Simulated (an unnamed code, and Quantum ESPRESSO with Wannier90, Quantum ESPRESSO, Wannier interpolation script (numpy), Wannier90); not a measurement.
**2H MnI2 monolayer in the unnamed code and in Quantum ESPRESSO with Wannier90**

The same cell of 2H MnI2 monolayer goes through two programs. Which numbers are robust?

Main program and level: unnamed code, and Quantum ESPRESSO with Wannier90; PBE, plane waves, spinors with spin–orbit coupling; Wannier interpolation.

**1. The structure**

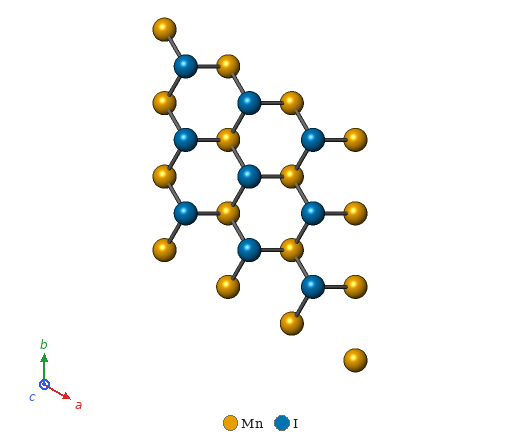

Start, viewed from above; manganese orange, iodine blue. 3×3×1 cells are drawn. Bonds to atoms that aren't drawn are left out. Some periodic images of atoms are drawn too.

The cell holds 3 atoms: 1 Mn and 2 I. Cell: a = 3.542 Å, b = 3.542 Å, c = 16.600 Å, α = 90.0°, β = 90.0°, γ = 120.0°. own sheet built from covalent radii, 13 A of vacuum; start for a relaxation. Vacuum lies along c.

 

**2. Coarse relaxation**

The built sheet is only a guess, so atoms and in-plane cell are relaxed first, cheaply: no spin–orbit coupling and a coarse mesh. The height of the cell is held.

input.yaml reads:

```yaml
crystal:
  lattice:
    - [3.54172, 0.0, 0.0]
    - [-1.77086, 3.067219, 0.0]
    - [0.0, 0.0, 16.6]
  atoms:
    - { symbol: Mn, position: [0.0, 0.0, 0.5], spin: 4.0 }
    - { symbol: I, position: [0.33333333, 0.66666667, 0.60845206] }
    - { symbol: I, position: [0.33333333, 0.66666667, 0.39154794] }
magnetization:
  spin_polarized: true
kpoints:
  mp_grid: { grid: [6, 6, 1] }
scf:
  occupations: { method: fermi_dirac, width: 0.05 }
  max_iter: 100
  lower_state_search: "off"
hamiltonian:
  xc: pbe
  pseudopotentials: { kind: paw, paw: { folder: soft_1 } }
relax:
  adjacent_minimum: "off"
  f_tol: 0.05
  max_steps: 40
  cell: { fix: [c, alpha, beta] }
```

Run with:

```
$ dft run input.yaml --threads 4 --pin off --max-ram 10240MiB --backend cpu --events-out ev --progress --plain --runs-dir out
```

Numbers of over 12 decimals in the logs are rounded to 6 here.

The log of the run:

```text
Engine: dft, aarch64-unknown-linux-gnu
Pseudopotentials: kind: paw
Pseudopotential: Mn, paw, valence charge 15, recommended cutoff 420 eV (normal), soft_1/Mn.paw
Pseudopotential: I, paw, valence charge 17, recommended cutoff 420 eV (normal), soft_1/I.paw
Functional definition: PBE
  parameter kappa = 0.804
  parameter beta = 0.066725
[...]
cell:  # Å, volume = 233.8329 Å³
    - [4.033048, 0, 0.0]
    - [-2.016524, 3.492722, 0.0]
    - [0.0, 0.0, 16.6]
  atoms:
    - { symbol: Mn, position: [3.7007434429898756e-17, 3.289549685743081e-17, 0.5] }
    - { symbol: I, position: [0.333333, 0.666667, 0.609683] }
    - { symbol: I, position: [0.333333, 0.666667, 0.390317] }
[key lines of the parts left out:]
SCF converged after 10 iterations
Magnetization: 5.0000 μB (27.0000 up, 22.0000 down)
Free energy (F): -18925.766381 eV
Fermi energy:    0.219309 eV
P = ⅓ Tr σ = -0.0006 GPa (-0.006 kbar)
```

The job ended after 13 s (4 threads of Arm Neoverse V2, shared host; peak memory 0.53 GiB; 48 s of CPU time).

Relaxation path:

| step | energy less that of the first step (eV) | largest force component (eV/Å) | pressure (GPa) | volume (Å³) |
| --- | --- | --- | --- | --- |
| 1 | 0.0000 | 0.9929 | 5.39 | 180.33 |
| 2 | -0.6553 | 0.1445 | 2.17 | 198.33 |
| 3 | -0.9264 | 0.1661 | 1.08 | 216.76 |
| 4 | -0.9805 | 0.0441 | 0.15 | 228.27 |
| 5 | -0.9815 | 0.0035 | -0.01 | 230.01 |
| 6* | -1.0053 | 0.0008 | 0.18 | 230.01 |
| 7 | -1.0080 | 0.0011 | 0.04 | 232.91 |
| 8 | -1.0081 | 0.0010 | 0.00 | 233.83 |
| 9* | -1.0084 | 0.0009 | 0.00 | 233.83 |

Relaxation steps marked * repeat the geometry before them on a plane-wave basis chosen anew for their cell, so energy and pressure can jump there.

Forces are held to the 12 operations that the run works with; a distortion that breaks them can't arise in this run.

| cell as run | before | after | change |
| --- | --- | --- | --- |
| a (Å) | 3.542 | 4.033 | +13.9 % |
| b (Å) | 3.542 | 4.033 | +13.9 % |

The atoms that moved most (Å, along periodic axes as changes of fractional coordinates times the final cell, across vacuum about the mean position):

| atom | dx | dy | dz | length |
| --- | --- | --- | --- | --- |
| I2 | 0.000 | 0.000 | 0.020 | 0.020 |
| I3 | 0.000 | 0.000 | -0.020 | 0.020 |

The relaxed structure:

```xyz
3
Lattice="4.0330 0.0000 0.0000 -2.0165 3.4927 0.0000 0.0000 0.0000 16.6000" Properties=species:S:1:pos:R:3
Mn    0.0000    0.0000    8.3000
I     0.0000    2.3285   10.1207
I     0.0000    2.3285    6.4793
```

**3. Relaxation**

A finer mesh and a tighter force limit finish the relaxation; a new start also renews the basis for the changed cell.

input.yaml, the sections that differ from step 2:

```yaml
crystal:
  lattice:
    - [4.0330482295, 0.0, 0.0]
    - [-2.0165241148, 3.4927222215, 0.0]
    - [0.0, 0.0, 16.6]
  atoms:
    - { symbol: Mn, position: [0.0, 0.0, 0.5], spin: 4.0 }
    - { symbol: I, position: [0.3333333333, 0.6666666667, 0.609682608] }
    - { symbol: I, position: [0.3333333333, 0.6666666667, 0.390317392] }
kpoints:
  mp_grid: { grid: [7, 7, 1] }
relax:
  adjacent_minimum: "off"
  f_tol: 0.01
  max_steps: 60
  cell: { fix: [c, alpha, beta] }
# magnetization, scf, hamiltonian: as in step 2
```

The log of the run:

```text
[...]
Crystal: 3 atoms, lattice volume = 233.833 Å³
Basis set: ecut = 420 eV, 4591 PW (Γ), exchange–correlation on 54×54×240 points (8 copies of the dense FFT grid, shifted against one another)
Bands: 32, of which v1, the nominal top of the filled ones, is band 25 counted from 1 (24 counted from 0)
Symmetry: 12 space group operations
[...]
--- Relaxed structure (1 steps of the walk, 1 accepted, 1 SCFs on fresh bases) ---
[...]
cell:  # Å, volume = 233.8329 Å³
    - [4.033048, 2.8867458621698714e-11, 0.0]
    - [-2.016524, 3.492722, 0.0]
    - [0.0, 0.0, 16.6]
  atoms:
    - { symbol: Mn, position: [0.0, -2.878355989888597e-17, 0.5] }
    - { symbol: I, position: [0.333333, 0.666667, 0.609682608] }
    - { symbol: I, position: [0.333333, 0.666667, 0.390317392] }
[key lines of the parts left out:]
SCF converged after 6 iterations
Magnetization: 5.0000 μB (27.0000 up, 22.0000 down)
Free energy (F): -18925.767527 eV
Fermi energy:    0.217236 eV
P = ⅓ Tr σ = -0.0038 GPa (-0.038 kbar)
```

Elapsed: 4.2 s, on 4 threads; peak memory 0.54 GiB.

Little changed from the start: no atom moved by 0.005 Å and no cell edge by 0.1 %.

The relaxations use PAW potentials, the runs below norm-conserving ones.

**4. Self-consistent run, the unnamed code**

Anomalous and spin Hall currents need spin–orbit coupling here, so the states are spinors from the start. The run fixes the density and the energy scale for the windows of the Wannier step. With the coupling on, the direction of the moments lowers the symmetry and decides which components may be finite. A path through the zone is solved too, as a test for the model.

Starting order: parallel moments, majority spin along (0.00, 0.00, 1.00).

input.yaml reads:

```yaml
crystal:
  lattice:
    - [4.0330482295, 0.0, 0.0]
    - [-2.0165241148, 3.4927222215, 0.0]
    - [0.0, 0.0, 16.6]
  atoms:
    - { symbol: Mn, position: [0.0, 0.0, 0.5], spin: 4.0, spin_axis: [0.0, 0.0, 1.0] }
    - { symbol: I, position: [0.3333333333, 0.6666666667, 0.609682608] }
    - { symbol: I, position: [0.3333333333, 0.6666666667, 0.390317392] }
kpoints:
  mp_grid: { grid: [6, 6, 1] }
  band_path:
    path:
      - [0.0, 0.0, 0.0]
      - [0.5, 0.0, 0.0]
      - [0.3333333333, 0.3333333333, 0.0]
      - [0.0, 0.0, 0.0]
    npoints: 15
scf:
  occupations: { method: fermi_dirac, width: 0.05 }
  n_extra_bands: 9
  max_iter: 120
  lower_state_search: "off"
hamiltonian:
  xc: pbe
  pseudopotentials: { kind: nc_fr }
magnetization:
  noncollinear: true
  spin_orbit: true
basis:
  ecutwfc: 1040.0
output:
  write_bands: true
  eigenvalues: true
checkpoint:
  write: ck
```

The log of the run:

```text
Warning: basis.ecutwfc = 1040 eV is below the records' recommended 1306.14654 eV, and the density's cutoff is lower with it unless basis.ecutrho_ratio is high enough to keep the records' density cutoff: compare with a run at a higher cutoff
[...]
Crystal: 3 atoms, lattice volume = 233.833 Å³
Basis set: ecut = 1040 eV, 17823 PW (Γ)
[...]
k-point 0: bands = [... 25 lower, -1.4732, -1.3628, -1.0166, -0.7355, 0.6144, 0.8754, 1.0546, 1.0642, ... 5 higher]
  k-point 1: bands = [... 25 lower, -1.8252, -1.8023, -1.5270, -1.0505, 0.4893, 0.9282, 1.0163, 1.0805, ... 5 higher]
  k-point 2: bands = [... 25 lower, -2.2860, -1.9661, -1.5274, -1.1995, 0.2378, 0.9699, 1.1199, 1.1708, ... 5 higher]
  k-point 9: bands = [... 25 lower, -2.6745, -2.1501, -2.0716, -1.2200, 0.5604, 0.9166, 1.2082, 1.2794, ... 5 higher]
[key lines of the parts left out:]
SCF converged after 12 iterations
Magnetization: |M| = 4.9930 μB,  M = (-0.0000, +0.0000, +4.9930) μB
Free energy (F): -3669.033820 eV
Fermi energy:    -0.324606 eV
```

The job ended after 72 s (4 threads; peak memory 2.8 GiB).

Read from the output:

```
Fermi energy                      : -0.3246 eV
gap, the smaller of mesh and path : 0.902 eV
magnetization                     : 4.993 μB
```

The run ends ferromagnetic, in the typed pattern.

The cutoff lies under the one recommended for these potentials, to save time; total energies need not be converged at it.

**5. Topological invariants**

The run restarts from the converged density, follows the filled states over planes of the zone, and reads parities where the symmetry of the state allows it.

input.yaml, the sections that differ from step 4:

```yaml
kpoints:
  mp_grid: { grid: [6, 6, 1] }
checkpoint:
  read: ck
output:
  topological_invariants: true
# crystal, scf, hamiltonian, magnetization, basis: as in step 4
```

The log of the run:

```text
[...]
Crystal: 3 atoms, lattice volume = 233.833 Å³
Basis set: ecut = 1040 eV, 17823 PW (Γ)
Bands: 38, of which v1, the nominal top of the filled ones, is band 29 counted from 1 (28 counted from 0)
Symmetry: 6 space group operations + 6 with time reversal
[...]
k-points: 10 of 36 (time reversal used)
[...]
the run has no time-reversal symmetry; each plane has a Chern number C
  bands 29 and 30 are separated throughout the plane, as estimated from the states at the SCF's k-points
  smallest direct gap kept (no minimum is searched for): 1.3498 eV, known to 5.6e-4 eV, at k = (0.0000, 0.0000, 0.0000) in reciprocal vectors
  plane       C
  k3 = 0      0
[key lines of the parts left out:]
Converged-ψ floor refinement (derivative, response, wavefunction or occupation consumer): ⟨swp⟩=10.3  Hψ=1826  notcnv=0
SCF converged after 3 iterations
Magnetization: |M| = 4.9930 μB,  M = (-0.0000, -0.0000, +4.9930) μB
Free energy (F): -3669.033820 eV
Fermi energy:    -0.324587 eV
```

Run time: 67 s. Hardware: 4 threads; peak memory 2.7 GiB.

Planes of the zone:

| normal | place | result |
| --- | --- | --- |
| b3 | centre | Chern number 0 |

All planes carry Chern number 0, so the filled bands give no quantised Hall current.

**6. Wannier functions**

The dense sums are done on a tight-binding model made from this coarse mesh. The frozen window covers the Fermi energy, where the model has to be best; the outer window reaches high to give the trial orbitals states to project on.

Trial orbitals: Mn 4s, Mn 3d, I 5s and I 5p (28 spinor functions). The windows are counted from -0.28 eV, midway between the highest filled and the lowest empty state of the run before: outer to 10.0 eV above it, frozen to 2.3 eV.

Changes to input.yaml since step 5:

```diff
@@ -26,3 +26,12 @@
   read: ck
+  post_process_only: true
 output:
-  topological_invariants: true
+  wannier:
+    kmesh: [4, 4, 1]
+    projections:
+      - { species: Mn, l: s, shell: 4 }
+      - { species: Mn, l: d, shell: 3 }
+      - { species: I, l: s, shell: 5 }
+      - { species: I, l: p, shell: 5 }
+    seedname: w
+    disentanglement: { window: [-13.96, 9.72], frozen_window: [-13.96, 2.01] }
```

The log of the run:

```text
[...]
Crystal: 3 atoms, lattice volume = 233.833 Å³
Basis set: ecut = 1040 eV, 17823 PW (Γ)
Bands: 38, of which v1, the nominal top of the filled ones, is band 29 counted from 1 (28 counted from 0)
Symmetry: 6 space group operations + 6 with time reversal
[...]
k-points: 10 of 36 (time reversal used)
Projection manifold: j_resolved (fully-relativistic pseudo-atomic orbitals)
[...]
--- Band table (eV; the first three rows and the last of 10) ---
  k-point 0: bands = [... 25 lower, -1.4732, -1.3628, -1.0166, -0.7355, 0.6144, 0.8754, 1.0546, 1.0642, ... 5 higher]
  k-point 1: bands = [... 25 lower, -1.8252, -1.8023, -1.5270, -1.0505, 0.4893, 0.9282, 1.0163, 1.0805, ... 5 higher]
  k-point 2: bands = [... 25 lower, -2.2860, -1.9661, -1.5274, -1.1995, 0.2378, 0.9699, 1.1199, 1.1708, ... 5 higher]
  k-point 9: bands = [... 25 lower, -2.6745, -2.1501, -2.0716, -1.2200, 0.5604, 0.9166, 1.2082, 1.2794, ... 5 higher]
[key lines of the parts left out:]
Magnetization: |M| = 4.9930 μB,  M = (-0.0000, -0.0000, +4.9930) μB
Free energy (F): -3669.033820 eV
Fermi energy:    -0.324606 eV
```

Run time: 1.9 min. Hardware: 4 threads; peak memory 3.2 GiB; 7.4 min of CPU time.

The run warns that some states missed the solver's threshold; the test on the path below shows whether that reached the model.

The run wrote the overlaps, projections and energies for the next step.

**7. Sums over the zone**

The Berry curvature peaks sharply where spin–orbit coupling splits states near the Fermi energy, so the sum is repeated on finer meshes, and a temperature smooths the occupation step.

A script picks the subspace from the projections, lowers the spread by a short descent, and takes spin and orbital operators from the orthonormalised projections. Pairs of states closer than 0.02 eV are damped in the spin and orbital sums (the key broadening serves the optics alone). Meshes are rounded to multiples of the Wannier mesh, and the results are averaged over the point group, which imposes its zeros and equalities. The tops of the windows are set anew from the energies on the Wannier mesh. The cell holds 16.6 Å along the normal, vacuum included. Logs give S/cm of that cell; tables and results give the sheet's conductance, and components with a current or field along the normal have no meaning. The axis is that of the majority spin, which the programs print as a positive magnetization.

berry.in reads:

```
seed = w
model = projections
fermi_energy = -0.28466
temperature = 100
threads = 4
moments = -0.000 0.000 4.092  -0.000 -0.000 0.087  -0.000 0.000 0.087
meshes = 48 48 1  100 100 1  148 148 1
reduce_mesh = true
outer_window = -13.96 9.65
frozen_window = -13.96 2.26
subspace_iterations = 15
spread_steps = 150
start = atomic
broadening = 0.1
plane = -0.5 -0.5 -0.0  1 0 0  0 1 0
plane_points = 61
tight_binding_limit = true
bands_file = bands.tsv
path = 0 0 0  0.5 -0 0  0.33333333 0.33333333 0  0 0 0
check_window = 1.95
```

Run with:

```
$ python berry.py berry.in
```

The log of the run:

```text
Wannier interpolation of Berry-phase quantities

 bands 65, functions 28, k-points 16 (4 4 1), neighbours 8
 states in the outer window: 50 to 56; frozen: 26 to 27
 subspace: Omega_I = 34.3655 A^2 after 15 iterations; least singular value of the projections 4.92e-01; spread descent 106 steps; share on the trial orbitals 0.9847
 total spread 41.6292 A^2
   n      centre (A)                     spread (A^2)
   1    0.0000   -0.0001    8.3000     3.8680
   2    0.0000    0.0144    8.3000     3.1845
   3    0.0000    0.0006    8.3000     0.6120
   4    0.0000    0.0016    8.3000     1.1348
   5    0.0000   -0.0013    8.3000     0.5975
   6    0.0000   -0.0060    8.3000     0.9312
[...]
sums are averaged over 12 operations of the point group (6 with time reversal)

 bands on the path within 1.95 eV of the Fermi level: miss against the run's own, r.m.s. 12.5 meV, largest 79 meV (863 levels)
 model ready after 1 s

 anomalous Hall conductivity at the Fermi level (S/cm)
   mesh            T = 0: yz          zx          xy    |  T: yz          zx          xy       seconds   points summed
   48   48    1          0.0         0.0         0.0  |         0.0         0.0         0.0       0.8      2304
  100  100    1          0.0         0.0        -0.3  |         0.0         0.0        -0.3       0.7      1872
  148  148    1          0.0         0.0        -0.3  |         0.0         0.0        -0.3       1.3      3952
 mesh 48 48 1: spin Hall z:xy x:yz y:zx      -2.4       1.9       1.0; orbital     -23.1     -11.3     -29.8; Nernst   0.000   0.000   0.000
 mesh 100 100 1: spin Hall z:xy x:yz y:zx      -2.3       1.9       1.0; orbital     -23.2     -11.3     -29.9; Nernst   0.000   0.000   0.000
 mesh 148 148 1: spin Hall z:xy x:yz y:zx      -2.3       1.9       1.0; orbital     -23.2     -11.3     -29.9; Nernst   0.000   0.000   0.000
 without the off-diagonal position elements, mesh 100 100 1, at T:         0.0         0.0        -0.2
 largest part removed by the averaging on the shifted mesh 48 48 1 (noise of model and mesh): ahc 0, shc 0, ohc 1

 at the Fermi level, T = 100 K: states below 21.000, density of states 0.000 /eV a cell
[...]
plasma energies xx yy zz (eV):    0.000    0.000    0.000
 spin moment of the model (muB):    0.000    0.000    4.967
 orbital moment about the atoms (muB):   0.0000   0.0000   0.0661
 spin Hall conductivity ((hbar/e) S/cm); rows current, columns field
   x         0.0        0.0        0.0
             0.0        0.0        1.9
             0.0       -1.0        0.0
   y         0.0        0.0       -1.9
             0.0        0.0        0.0
             1.0        0.0        0.0
   z         0.0       -2.3        0.0
             2.3        0.0        0.0
             0.0        0.0        0.0
 orbital (atom-centred) Hall conductivity ((hbar/e) S/cm); rows current, columns field
   x         0.0        0.0        0.0
             0.0        0.0      -11.3
             0.0       29.9        0.0
   y         0.0        0.0       11.3
             0.0        0.0        0.0
           -29.9        0.0        0.0
   z         0.0      -23.2        0.0
            23.2        0.0        0.0
             0.0        0.0        0.0
[...]
curvature map on 61 x 61 points: largest |Omega| x y z (A^2)        0.0        0.0        2.5

 done after 6 s
```

Elapsed: 6.3 s, on 4 threads; peak memory 0.13 GiB.

The model follows the run's bands within 1.95 eV of the Fermi energy to 12 meV r.m.s. and 79 meV at worst, inside the 50 and 400 meV that were set as limits.

On the meshes from coarse to fine the Hall conductance at 100 K reads 0.000, -0.001 and -0.001 e²/h. The value is small.

On the meshes from coarse to fine the spin Hall component z:xy at 100 K reads -0.010, -0.010 and -0.010 (hbar/e) e²/h. The value is small.

T = 100 K, mesh [148, 148, 1]. Table of anomalous Hall conductivity, xy by shift of the Fermi energy, zero at the neutral filling:

| shift of the Fermi energy (eV) | anomalous Hall conductivity, xy (e²/h) |
| --- | --- |
| -1.4 | -0.686 |
| -1.2 | -0.692 |
| -1.0 | 1.17 |
| -0.8 | -0.431 |
| -0.6 | -0.0640 |
| -0.4 | -0.001 |
| -0.2 | -0.001 |
| 0.0 | -0.001 |
| 0.2 | -0.001 |
| 0.4 | -0.001 |
| 0.6 | -0.0920 |
| 0.8 | -0.135 |
| 1.0 | 0 |
| 1.2 | 0.107 |
| 1.4 | 1.21 |

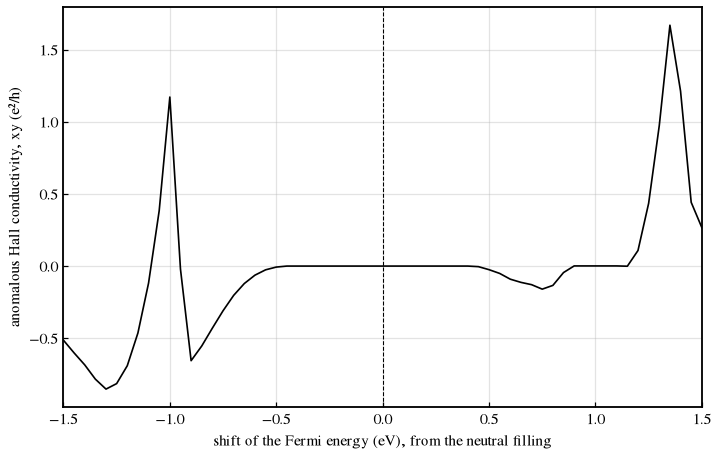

Anomalous Hall conductivity, xy against shift of the Fermi energy.

T = 100 K, mesh [148, 148, 1]. Table of spin Hall conductivity, z:xy by shift of the Fermi energy, zero at the neutral filling:

| shift of the Fermi energy (eV) | spin Hall conductivity, z:xy ((hbar/e) e²/h) |
| --- | --- |
| -1.4 | 0.509 |
| -1.2 | 0.362 |
| -1.0 | -0.576 |
| -0.8 | 0.198 |
| -0.6 | 0.0180 |
| -0.4 | -0.01 |
| -0.2 | -0.01 |
| 0.0 | -0.01 |
| 0.2 | -0.01 |
| 0.4 | -0.01 |
| 0.6 | -0.0500 |
| 0.8 | -0.071 |
| 1.0 | -0.007 |
| 1.2 | 0.0430 |
| 1.4 | 0.542 |

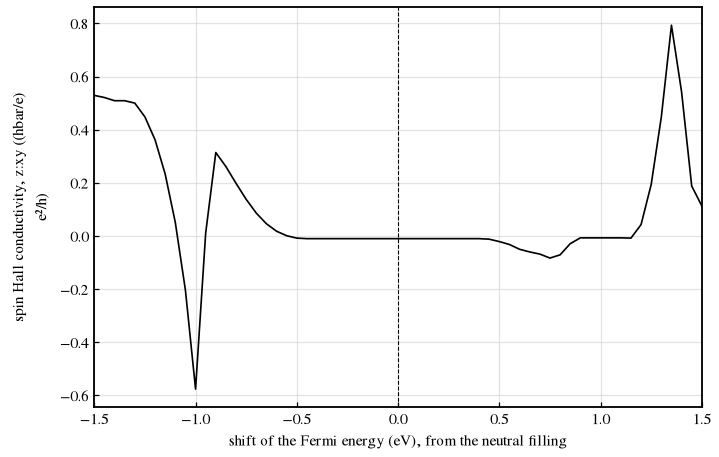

Spin Hall conductivity, z:xy, plotted against shift of the Fermi energy.

[end of part 1 of 2]

[Logs and program files are shortened in this print: banners, set-up blocks, solver, clock and traceback lines can be left out without a mark of their own.]

[Logs are printed without paths, hosts, clocks, repeated set-up lines and the standing remarks that a program may print on its own settings, such as how far it seeks lower states.]

[Hosts, paths, dates, database ids (printed as entryN), source tags and the programs' standing remarks are cut or masked in the printed files.]

[Where a cell is said to come from a database of computed structures, the database is the Materials Project.]

[Lattice constants of own cells that a recipe calls measured were typed without a cited source.]

[This study's Quantum ESPRESSO runs used version 7.5.]
